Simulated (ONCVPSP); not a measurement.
**An ONCV potential for Ga, from input to tests**

Do these settings give a usable potential? It is generated, then checked for transferability, scattering, ghosts and hardness.

The numbers are computed with ONCVPSP 4.0.1.1 (patched build) (PBEsol, scalar-relativistic, spin-unpolarised reference atom).

**1. The atom and the settings**

Typed settings, in words:

```
element                 : gallium (Ga, Z = 31)
type                    : optimised norm-conserving Vanderbilt (ONCV)
frozen core             : [Ne] 3s2
valence charge          : 19
reference configuration : 3p6 3d10 4s2 4p1
partial waves           : 4s: rc 2.05 bohr, ncon 4, nbas 7, qcut 2.7 1/bohr, 2 projectors, debl 3 Ha; 3p+4p: rc 1.40 bohr, ncon 4, nbas 9, qcut 12.3 1/bohr, 2 projectors; 3d: rc 1.15 bohr, ncon 4, nbas 8, qcut 16 1/bohr, 2 projectors, debl 0.7 Ha
local potential         : polynomial inside 0.95 bohr (lpopt 5, dvloc0 0 Ha)
core correction         : Teter function, fcfact 3.5, rcfact 1.6
```

**2. Generating the potential**

Input file Ga.dat:

```
# ATOM AND REFERENCE CONFIGURATION
# atsym  z   nc   nv     iexc    psfile
  Ga 31.00    4    4  -116133      upf
#
#   n    l    f
    1    0    2.00
    2    0    2.00
    2    1    6.00
    3    0    2.00
    3    1    6.00
    3    2   10.00
    4    0    2.00
    4    1    1.00
#
# PSEUDOPOTENTIAL AND OPTIMIZATION
# lmax
    2
#
#   l,   rc,      ep,       ncon, nbas, qcut
    0    2.05    0.00    4    7    2.70
    1    1.40    0.00    4    9   12.30
    2    1.15    0.00    4    8   16.00
#
# LOCAL POTENTIAL
# lloc, lpopt,  rc(5),   dvloc0
    4    5    0.95    0.00
#
# VANDERBILT-KLEINMAN-BYLANDER PROJECTORs
# l, nproj, debl
    0    2    3.00
    1    2    1.30
    2    2    0.70
#
# MODEL CORE CHARGE
# icmod, fcfact, rcfact
    3    3.50    1.60
#
# LOG DERIVATIVE ANALYSIS
# epsh1, epsh2, depsh
   -5.00    5.00    0.04
#
# OUTPUT GRID
# rlmax, drl
    6.00    0.01
#
# TEST CONFIGURATIONS
# ncnf
    4
# nvcnf
#   n    l    f
    4
    3    1    6.00
    3    2   10.00
    4    0    2.00
    4    1    0.00
#
    4
    3    1    6.00
    3    2   10.00
    4    0    1.00
    4    1    0.00
#
    4
    3    1    6.00
    3    2   10.00
    4    0    0.00
    4    1    0.00
#
    4
    3    1    5.00
    3    2   10.00
    4    0    2.00
    4    1    1.00
#
```

The run is started by

```bash
$ oncvpsp.x < Ga.dat > Ga.out
```

The output, Ga.out (without the consistency checks and plot data):

```text
ONCVPSP  (Optimized Norm-Conservinng Vanderbilt PSeudopotential)
scalar-relativistic version 4.0.1.1, modified

#   n    l    f        energy (Ha)
    1    0    2.00    -3.7561965E+02
    2    0    2.00    -4.6348649E+01
    2    1    6.00    -4.0359209E+01
    3    0    2.00    -5.4307204E+00
    3    1    6.00    -3.6264969E+00
    3    2   10.00    -7.0419174E-01
    4    0    2.00    -3.2937413E-01
    4    1    1.00    -9.4479440E-02

Reference configufation results
  iterations    32
  all-electron total energy (Ha)   -1.94245904D+03

Begin loop to  construct optimized pseudo wave functions
and semi-local pseudopoentials for all angular momenta

   Wellstate for l =  0  n =  6
     eigenvalue =   2.6706
     asymptotic potential =   3.1706
     half-point radius =  3.5087

Calculating optimized projector #   1

 for l=   0

    Fraction of norm inside rc  0.429827
    Optimizing pswf for qcut=   2.69 a_B^-1,  ecut=   3.62 Ha
    Residual kinetic energy error=  1.08D-02 Ha

    Energy error per electron        Cutoff
         Ha          eV             Ha
         0.01000     0.27211        3.73
         0.00100     0.02721       21.47
         0.00010     0.00272       28.26
         0.00001     0.00027       35.42

Calculating optimized projector #   2

 for l=   0

    Fraction of norm inside rc  0.137119
    Optimizing pswf for qcut=   2.69 a_B^-1,  ecut=   3.62 Ha
    Residual kinetic energy error=  2.01D-01 Ha

    Energy error per electron        Cutoff
         Ha          eV             Ha
         0.01000     0.27211       12.67
         0.00100     0.02721       31.86
         0.00010     0.00272       38.42
         0.00001     0.00027       42.97

Calculating optimized projector #   1

 for l=   1

    Fraction of norm inside rc  0.981138
    Optimizing pswf for qcut=  12.29 a_B^-1,  ecut=  75.53 Ha
    Residual kinetic energy error=  6.60D-09 Ha

    Energy error per electron        Cutoff
         Ha          eV             Ha
         0.01000     0.27211       38.02
         0.00100     0.02721       46.88
         0.00010     0.00272       54.75
         0.00001     0.00027       61.21

Calculating optimized projector #   2

 for l=   1

    Fraction of norm inside rc  0.039119
    Optimizing pswf for qcut=  12.29 a_B^-1,  ecut=  75.53 Ha
    Residual kinetic energy error=  1.83D-09 Ha

    Energy error per electron        Cutoff
         Ha          eV             Ha
         0.01000     0.27211       25.25
         0.00100     0.02721       36.85
         0.00010     0.00272       46.60
         0.00001     0.00027       55.34

WARNING wellstate: negative energy specified for n= 4 l=  2
WARNING scattering state with energy  0.25000000
WARNING will be used for the first projector

   Wellstate for l =  2  n =  4
     eigenvalue =   0.2500
     asymptotic potential =   0.7500
     half-point radius =  6.7189

Calculating optimized projector #   1

 for l=   2

    Fraction of norm inside rc  0.820445
    Optimizing pswf for qcut=  16.01 a_B^-1,  ecut= 128.09 Ha
    Residual kinetic energy error=  4.87D-08 Ha

    Energy error per electron        Cutoff
         Ha          eV             Ha
         0.01000     0.27211       75.96
         0.00100     0.02721       90.03
         0.00010     0.00272      101.27
         0.00001     0.00027      110.81

Calculating optimized projector #   2

 for l=   2

    Fraction of norm inside rc  0.020894
    Optimizing pswf for qcut=  16.01 a_B^-1,  ecut= 128.09 Ha
    Residual kinetic energy error=  3.54D-09 Ha

    Energy error per electron        Cutoff
         Ha          eV             Ha
         0.01000     0.27211       52.47
         0.00100     0.02721       71.95
         0.00010     0.00272       87.47
         0.00001     0.00027       99.91

Construct Vanderbilt / Kleinmman-Bylander projectors

B matrix Hermiticity error, ll=   0
   1   2   -1.6258E-04

  Orthonormal projector coefficients  1.1409E+01  1.6751E+00

B matrix Hermiticity error, ll=   1
   1   2    3.0922E-04

  Orthonormal projector coefficients -1.8698E+00 -2.9153E-01

B matrix Hermiticity error, ll=   2
   1   2    6.8243E-05

  Orthonormal projector coefficients -1.6407E+01 -4.3774E+00

Model core correction analysis
  based on d2Exc/dn_idn_j

d2excae - all-electron derivatives

   -4.022427D-02   -3.200092D-02   -2.684388D-03   -1.029348D-03
   -3.200109D-02   -3.043060D-02   -6.147932D-03   -2.484510D-03
   -2.684272D-03   -6.147153D-03   -3.283828D-02   -2.472083D-02
   -1.029343D-03   -2.484224D-03   -2.471605D-02   -2.958694D-02

d2excps - pseudofunction derivatives with no core correction

   -4.514634D-02   -3.846032D-02   -2.826073D-03   -1.175212D-03
   -3.846052D-02   -3.494939D-02   -6.345164D-03   -2.632483D-03
   -2.825969D-03   -6.344381D-03   -3.239107D-02   -2.462068D-02
   -1.175215D-03   -2.632203D-03   -2.461597D-02   -2.959277D-02

rms 2nd derivative error    2.834152E-03

rmatch, rhocmatch    0.3373   84.1719

Teter function model core charge with specified parameters

d2excps - pseudofunction derivatives with core correction

   -4.041176D-02   -3.538983D-02   -2.750098D-03   -1.007233D-03
   -3.538995D-02   -3.267975D-02   -6.300269D-03   -2.527193D-03
   -2.749990D-03   -6.299485D-03   -3.239001D-02   -2.461780D-02
   -1.007226D-03   -2.526909D-03   -2.461309D-02   -2.958688D-02

rms 2nd derivative error    1.330994E-03

Pseudoatom total energy -198.650084

Diagnostic tests using Vanderbilt-Kleinman-Bylander pseudopotentials
  1 or more projectors used as specified by nproj input data

   l    rcore       rmatch      e in        delta e   norm test  slope test

   0   2.0541891   2.1165588  -0.3293741  -0.0000017   0.9999839   0.9999923
   0   2.0541891   2.1165588   2.6706259   0.0000351   1.0001512   1.0001512

   1   1.4007791   1.4433098  -3.6264969  -0.0000157   1.0003065   1.0002868
   1   1.4007791   1.4433098  -0.0944794   0.0000036   1.0000344   1.0000323

   2   1.1567361   1.1918571  -0.7041917  -0.0000102   1.0001842   1.0002032
   2   1.1567361   1.1918571   0.2500000  -0.0000045   1.0003165   1.0003165

 Testing for bound ghosts
   n   l    E NL Schr. Eq   E Basis Diag.   E Cutoff

   1   0       -0.329376       -0.326593     44.30

   2   1       -3.626513       -3.626512    202.67
   3   1       -0.094476        0.039187    202.67

   3   2       -0.704202       -0.702150    257.75

 Testing for highly-localized positive-energy ghosts
       l    <radius>/rc     E Basis Diag.   E Cutoff

       0        0.282690        0.159851     44.30  WARNING - GHOST(+)

Test configuration 0

   n   l     f        eae           eps        diff
   1   0  2.0000 -375.61965393
   2   0  2.0000  -46.34864928
   2   1  6.0000  -40.35920948
   3   0  2.0000   -5.43072042
   3   1  6.0000   -3.62649692   -3.62651265   -1.57D-05
   3   2 10.0000   -0.70419174   -0.70420191   -1.02D-05
   4   0  2.0000   -0.32937413   -0.32937581   -1.69D-06
   4   1  1.0000   -0.09447944   -0.09447583    3.61D-06

    Total energies and differences
      AE_ref= -1.94245904D+03  AE_tst= -1.94245904D+03  dif=  0.00D+00
      PS_ref= -1.98650084D+02  PS_tst= -1.98650084D+02  dif=  3.41D-13
      PSP excitation error= -3.41D-13

Test configuration 1

   n   l     f        eae           eps        diff
   1   0  2.0000 -375.92733777
   2   0  2.0000  -46.65355864
   2   1  6.0000  -40.66447422
   3   0  2.0000   -5.73608184
   3   1  6.0000   -3.93199529   -3.93209076   -9.55D-05
   3   2 10.0000   -1.00907077   -1.00907947   -8.70D-06
   4   0  2.0000   -0.60131681   -0.60113137    1.85D-04

    Total energies and differences
      AE_ref= -1.94245904D+03  AE_tst= -1.94225032D+03  dif=  2.09D-01
      PS_ref= -1.98650084D+02  PS_tst= -1.98441350D+02  dif=  2.09D-01
      PSP excitation error= -6.62D-06

Test configuration 2

   n   l     f        eae           eps        diff
   1   0  2.0000 -376.37605627
   2   0  2.0000  -47.09223196
   2   1  6.0000  -41.10399110
   3   0  2.0000   -6.17882276
   3   1  6.0000   -4.37474556   -4.37382209    9.23D-04
   3   2 10.0000   -1.44746884   -1.44729136    1.77D-04
   4   0  1.0000   -0.95668758   -0.95712518   -4.38D-04

    Total energies and differences
      AE_ref= -1.94245904D+03  AE_tst= -1.94147356D+03  dif=  9.85D-01
      PS_ref= -1.98650084D+02  PS_tst= -1.97664479D+02  dif=  9.86D-01
      PSP excitation error= -1.23D-04

Test configuration 3

psatom: WARNING lschvkbb convergence error n,l,iter=   3   1   4
ea(ii),et,emin,emax -1.028577E-01 -1.131435E-01 -1.131435E-01 -1.131435E-01
run_config: WARNING for fully non-local PS atom, stg. 1
 WARNING no output for configuration 4

Test configuration 4

   n   l     f        eae           eps        diff
   1   0  2.0000 -376.54248108
   2   0  2.0000  -47.14642705
   2   1  6.0000  -41.17105247
   3   0  2.0000   -6.15185070
   3   1  5.0000   -4.33986431   -4.33363440    6.23D-03
   3   2 10.0000   -1.38249222   -1.37807892    4.41D-03
   4   0  2.0000   -0.71452405   -0.71437660    1.47D-04
   4   1  1.0000   -0.41023072   -0.41023042    3.05D-07

    Total energies and differences
      AE_ref= -1.94245904D+03  AE_tst= -1.93848881D+03  dif=  3.97D+00
      PS_ref= -1.98650084D+02  PS_tst= -1.94679455D+02  dif=  3.97D+00
      PSP excitation error= -4.00D-04
```

Wall time 6.4 s (1 thread of Neoverse-N1, shared host).

The projector energies used in the d channel were -0.704, 0.250 Ha; the program set a typed value aside.

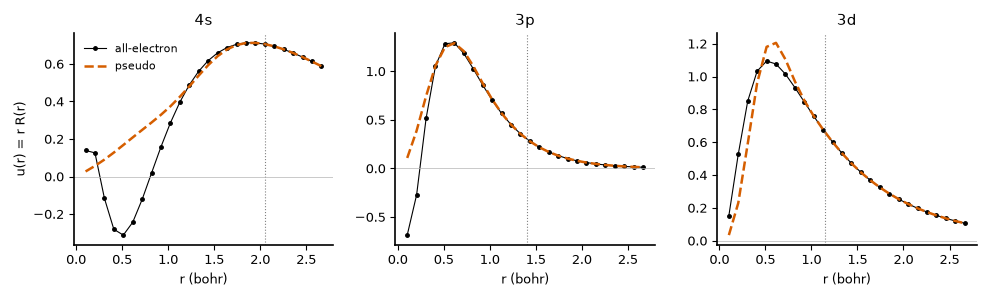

All-electron and pseudo partial waves (4s, 3p, 3d), with the matching radii dotted. The curves join 26 sampled radii, too few to resolve the innermost nodes.

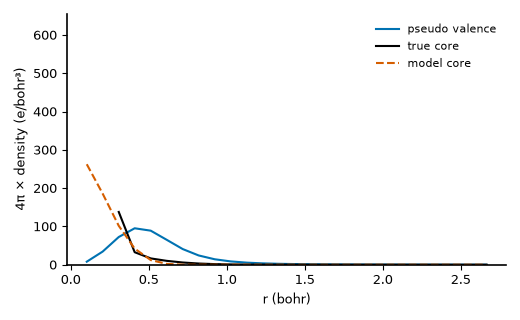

Valence density, true core and model core. The true core is left out near the nucleus, where the program caps it.

**3. Transferability, from the output's test configurations**

1 test gave no usable energy difference (3p6 3d10 4s0 4p0).

Energies count from the reference configuration 3p6 3d10 4s2 4p1; the error is all-electron less pseudo.

```csv
valence configuration,charge,ΔE all-electron (eV),error AE − PS (meV)
3p6 3d10 4s2 4p0,+1,5.680,-0.2
3p6 3d10 4s1 4p0,+2,26.816,-3.3
3p5 3d10 4s2 4p1,+1,108.035,-11
```

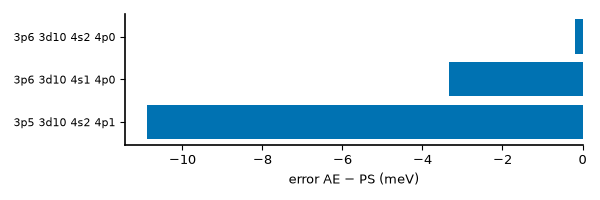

Error of the potential in each test configuration.

**4. Does it scatter like the atom?**

Taken from the files of the generation run. The phase is arctan(r·R′/R) of the radial function R, unwrapped, with energies in Ha. A pole is an energy at which the radial function vanishes at the test radius. The pseudo phase is shifted by a multiple of π to meet the all-electron one at the reference energy. Levels narrower than the energy grid can be missing from the poles. The last column is the largest difference on the grid between −0.5 and +0.5 Ha.

| channel | radius (bohr) | reference (Ha) | poles AE | poles PS | window around the reference with phases within 0.05 rad (Ha) | largest difference near zero (rad) |
| --- | --- | --- | --- | --- | --- | --- |
| s | 2.08 | -0.33 | 1.10 | 0.15, 1.10 | below 0.1 | 3.136 |
| p | 1.42 | -0.09 | -3.41 | -3.41 | the whole range | 0.000 |
| d | 1.17 | -0.70 | 0.25 | 0.25 | the whole range | 0.000 |

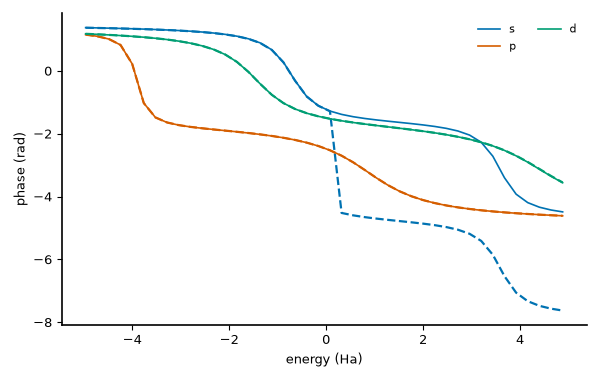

Phases by channel: all-electron solid, pseudo dashed.

**5. Plane-wave cutoff and ghosts**

From the same output: the cutoffs (Ha) at which the residual kinetic energy of the hardest occupied pseudo-wave falls to 1 and 0.1 mHa per electron are 90 Ha and 101 Ha.

The program's own ghost test: no bound ghost flagged; GHOST(+) flagged for s at 4.3 eV.

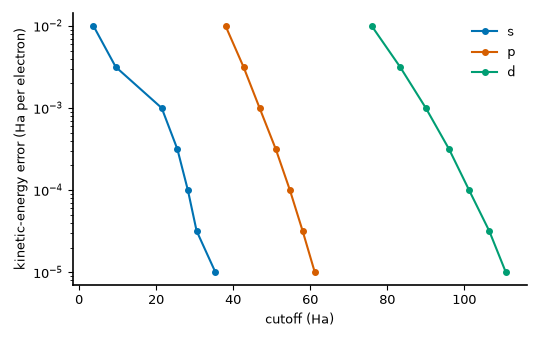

Convergence profile of the first projector's wave in each channel.

**6. What came out**

```
                                                quantity                                            value
  cutoffs for 1 and 0.1 mHa per electron, occupied waves                                 90 Ha and 101 Ha
                                            bound ghosts                                       none found
                                          GHOST(+) flags                                        s at 4 eV
                            largest test error (AE − PS)  -11 meV, for 3p5 3d10 4s2 4p1 (1 test unsolved)
largest phase difference near zero energy, channels read                                        3.136 rad
 rms error of d²Exc/dn², without and with the model core                                2.83 and 1.33 mHa
                 projector energies reset by the program                              d: -0.704, 0.250 Ha
```

What this shows: By total energies transferability is good where solved: the largest error is 11 meV on 108.0 eV, for 3p5 3d10 4s2 4p1. Of the tests 1 gave no usable energy difference, which is a warning in itself. It counts as very hard, with 90 Ha needed at the looser tolerance. At the looser tolerance the 3d wave is the slowest; 3p needs 47 Ha. The program's ghost test flags no bound state. Near zero energy the largest phase difference among the channels read is 3.14 rad, in the s channel. A step near π is an extra or missing state, not a misfit of shape. The pseudo curves have a pole with no partner nearby in the atom's: s at 0.15 Ha. At positive energy that is a spurious or a displaced resonance. The program also flags highly localised states, GHOST(+) (s). These are tests on the free atom; a crystal test is still owed.
